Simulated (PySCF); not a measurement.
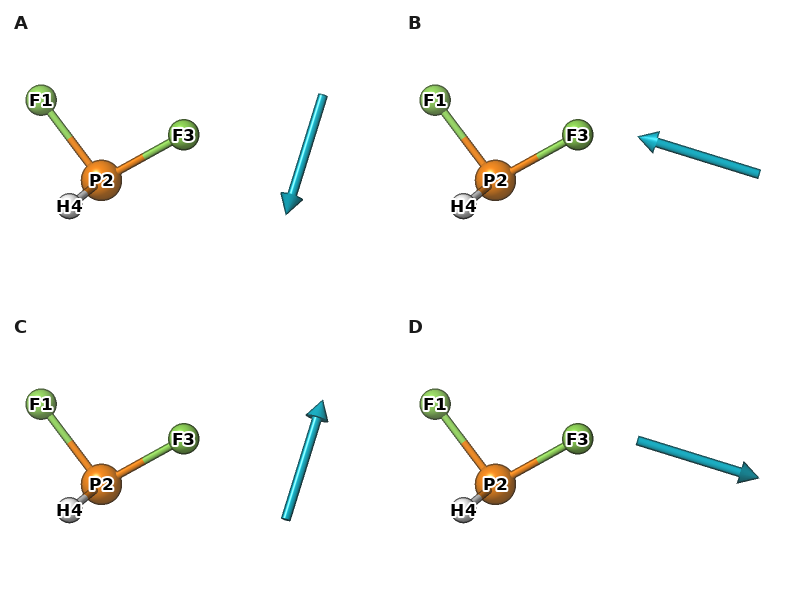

The same molecule four times, each with an arrow. The geometry was computed by an optimisation with PBE0-D3(BJ)/def2-SVP. No frequency run is at hand to confirm it as a minimum. Properties computed with PBE0/pcSseg-1 in cyclohexane (IEF-PCM) (PySCF 2.14.0).

Which arrow points along the dipole moment, from the negative to the positive end?

A. The dipole moment is 1.83 D; it points from the side of F1, F3 to the side of H4 (the outermost atoms at the two ends).

The PBE0/pcSseg-1 NMR shielding run behind this (4 atoms in its input) took 1.2 s of wall time on one thread (processor not recorded).
